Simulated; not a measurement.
**Two runs on LiNaI**

System: LiNaI, charge +1.
Method of run 1: RKS PBE0-D4/def2-SVPD.

Text and figures count atoms from 1; the logs count them from 0 in places.

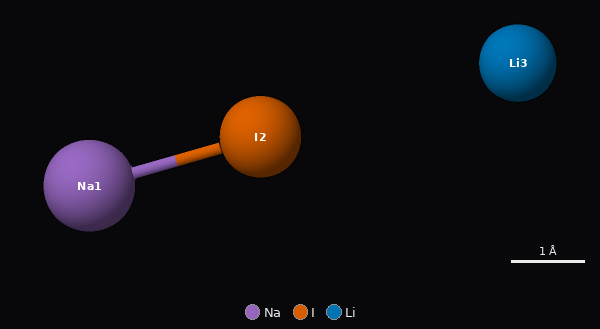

The structure as given in the input (ball-and-stick view, seen at an oblique angle; atoms are numbered from 1 in the order of the input). Sticks mark near contacts. Bond lengths as drawn: I–Na 2.48 Å.

**Input, run 1**
```yaml
crystal:
  periodic: [false, false, false]
  atoms:
    - { symbol: Na, position_ang: [-2.484, 0.0, 0.0] }
    - { symbol: I, position_ang: [0.0, 0.0, 0.0] }
    - { symbol: Li, position_ang: [3.736, 0.0, 0.0] }
total_charge: 1
basis:
  gaussian: { orbitals: def2-SVPD }
hamiltonian:
  xc: pbe0
  dispersion: d4
output:
  forces: true
```

Launched with:
```bash
dft run input.yaml --threads 1 --pin off --max-ram 2560MiB --backend cpu --events-out ev --progress --plain --runs-dir out
```

Hardware: 1 thread of Arm Neoverse V2, 24 GiB of memory available, shared host.

**Output (run 1)**
```
Engine: dft, aarch64-unknown-linux-gnu
Functional definition: PBE0
  parameter a = 0.25
  parameter kappa = 0.804
  parameter beta = 0.06672455060314922
  exchange = (1 - a)*pbe_x(kappa = kappa, mu = beta*pi^2/3) + a*exact_x
  correlation = pbe_c(beta = beta)
768 factors; integrals over basis functions are off by at most 1.4e-4 eV
mean field evaluation 1: about -12709.9815 eV, gradient 3.2e1 eV
mean field evaluation 2: about -12710.3337 eV, gradient 3.5e1 eV
mean field evaluation 4: about -12713.6148 eV, gradient 6.8e-1 eV
mean field evaluation 8: about -12713.6267 eV, gradient 8.4e-3 eV
mean field -12713.62673250 eV, -467.2171648137 hartree, gradient 3.9e-5 eV, S^2 0.000000; 0 other end points of the search recorded, 0 dependent functions left out
the calculation of the forces begins
reference -12713.62678677 eV, -467.2171668079 hartree; 19, 19 occupied and 46, 46 virtual orbitals, 768 factors
Total energy: -12713.69859350 eV, -467.2198056568 hartree
Atom 0 at    -2.484000     0.000000     0.000000 Å, force    -1.978251    -0.000000     0.000000 eV/Å
Atom 1 at     0.000000     0.000000     0.000000 Å, force     2.628520     0.000000    -0.000000 eV/Å
Atom 2 at     3.736000     0.000000     0.000000 Å, force    -0.650269    -0.000000     0.000000 eV/Å
Dipole moment:     1.610200     0.000000     0.000000 e Å
```

Run 2 used a changed input.

**The two runs side by side**

```tsv
quantity	run 1	run 2
outcome	converged	converged
total energy (hartree)	−467.219806	−467.210539
largest force (eV/Å)	2.629	0.827
basis functions	65	65
wall time (shared host)	2.2 s	2.1 s
```

Which change of the input explains these differences?

The change (lines with − go, lines with + come):
```diff
-    - { symbol: Na, position_ang: [-2.484, 0.0, 0.0] }
+    - { symbol: Na, position_ang: [-3.785, 0.0, 0.0] }
```

With the same method and basis, run 2 lies 5.8 kcal/mol higher. The largest force goes from 2.629 to 0.827 eV/Å.

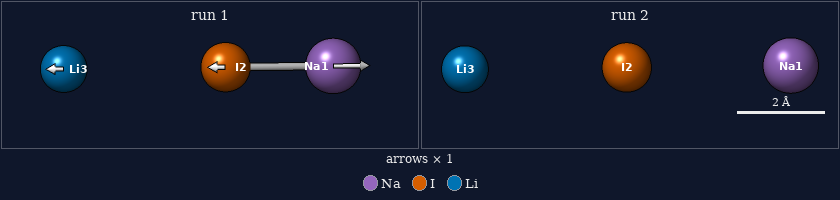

The two input geometries at one scale (ball-and-stick view, seen at a tilt). The white arrows on the first give the shifts of the atoms after the best rigid fit, at true length. The atom that moves furthest after the best rigid fit is Na1 (0.87 Å). Largest moves by element: Na 0.87 Å, Li 0.43 Å, I 0.43 Å. Among the contacts that change: Na1–I2 2.484 → 3.785 Å.

**Output (run 2)**
```
Engine: dft, aarch64-unknown-linux-gnu
Functional definition: PBE0
  parameter a = 0.25
  parameter kappa = 0.804
  parameter beta = 0.06672455060314922
  exchange = (1 - a)*pbe_x(kappa = kappa, mu = beta*pi^2/3) + a*exact_x
  correlation = pbe_c(beta = beta)
768 factors; integrals over basis functions are off by at most 1.8e-4 eV
mean field evaluation 1: about -12709.2295 eV, gradient 3.3e1 eV
mean field evaluation 2: about -12706.9583 eV, gradient 4.4e1 eV
mean field evaluation 4: about -12713.3389 eV, gradient 5.7e-1 eV
mean field evaluation 8: about -12713.3435 eV, gradient 1.3e-3 eV
mean field -12713.34354290 eV, -467.2067577878 hartree, gradient 2.6e-5 eV, S^2 0.000000; 0 other end points of the search recorded, 0 dependent functions left out
the calculation of the forces begins
reference -12713.34359981 eV, -467.2067598794 hartree; 19, 19 occupied and 46, 46 virtual orbitals, 768 factors
Total energy: -12713.44643411 eV, -467.2105389700 hartree
Atom 0 at    -3.785000     0.000000     0.000000 Å, force     0.671505     0.000000     0.000000 eV/Å
Atom 1 at     0.000000     0.000000     0.000000 Å, force     0.155511    -0.000000    -0.000000 eV/Å
Atom 2 at     3.736000     0.000000     0.000000 Å, force    -0.827016     0.000000     0.000000 eV/Å
Dipole moment:     0.346808     0.000000     0.000000 e Å
```
